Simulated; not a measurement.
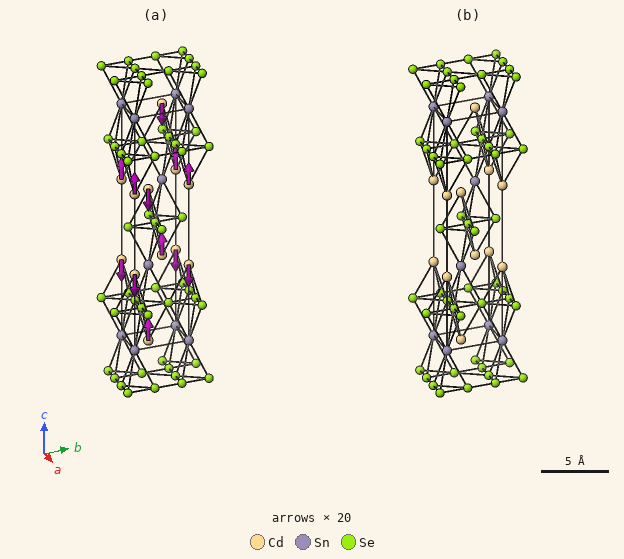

The structure of a crystal of Cd2SnSe3 (built on the Li2GaCu3-166 type type) before (left) and after (right) a relaxation, at one scale. The purple arrows give the displacements (the part carried along by the change of the cell is left out), magnified 20 times.

Style: ball-and-stick. Shown: the conventional cell (3 times the calculation's cell), slightly off an axis. Lengths and directions refer to the drawn axes.

Theory: DFT, r2SCAN+rVV10, plane waves, PAW. Set-up: plane-wave cutoff 500 eV; k-point mesh 6 × 6 × 6; occupations fermi dirac; smearing width 0.03 eV; no spin polarisation; cell and atoms relaxed; force threshold 0.01 eV/Å; at most 120 steps.

Question: What changed between the two?

Answer: The largest moves relative to the cell, 0.088 Å, are those of Cd atoms. Sn and Se stay in place. The drawn cell changes as follows: a = b 5.375 → 5.502 Å (+2.3 %), c 17.879 → 17.650 Å (−1.3 %); the volume changes by +3.4 %. Near-neighbour distances that change, for instance: Cd–Se 3.254 → 3.163 Å, Se–Se 2.688 → 2.751 Å, Se–Sn 3.360 → 3.343 Å. The space group stays R-3m (No. 166). The energy falls by 8.8 meV per atom in 5 accepted moves (6 points after the start). The largest force component goes from 0.042 to 0.0011 eV/Å. Pressure: 1.88 GPa at the start and 0.01 GPa at the end. The SCF was repeated once at an unchanged geometry on a basis and grid sized afresh for the cell, which shifted the energy by 0.2 meV per atom at most. The run took 3.5 min on 2 threads of Arm Neoverse V1, on a shared host, peak memory 1.6 GiB.
